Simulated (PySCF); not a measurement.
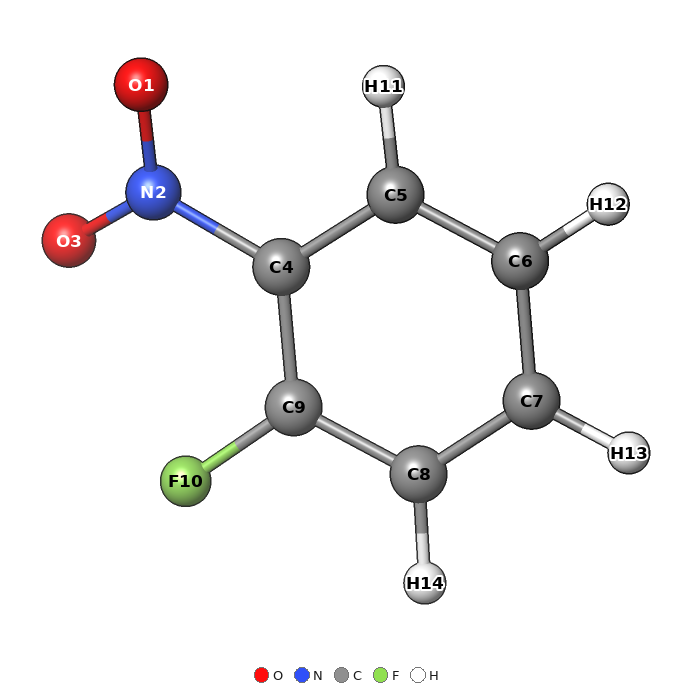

The geometry was computed by an optimisation with GFN2-xTB. No frequency run is at hand to confirm it as a minimum. Method: B3LYP/pcJ-1 indirect spin-spin coupling, non-relativistic, gas phase (PySCF 2.14.0). Isotopes: 13C, 19F, 1H, 15N, 17O.

Give the spin–spin coupling constants of these pairs, with the number of bonds between them: C9/F10, C4/F10, C8/F10, N2/F10, C5/F10, C7/F10, F10/H14.

```
    pair  bonds apart  J (Hz)
 C9, F10            1  −337.0
 C4, F10            2     2.2
 C8, F10            2    16.9
 N2, F10            3     3.1
 C5, F10            3    −5.7
 C7, F10            3     6.2
F10, H14            3    11.0
```

Density functionals are unreliable for couplings to fluorine, so those rows may be far off.

Timing: the B3LYP/pcJ-1 indirect spin-spin coupling run behind this (14 atoms in its input) took 65 s of wall time on one thread (processor not recorded).
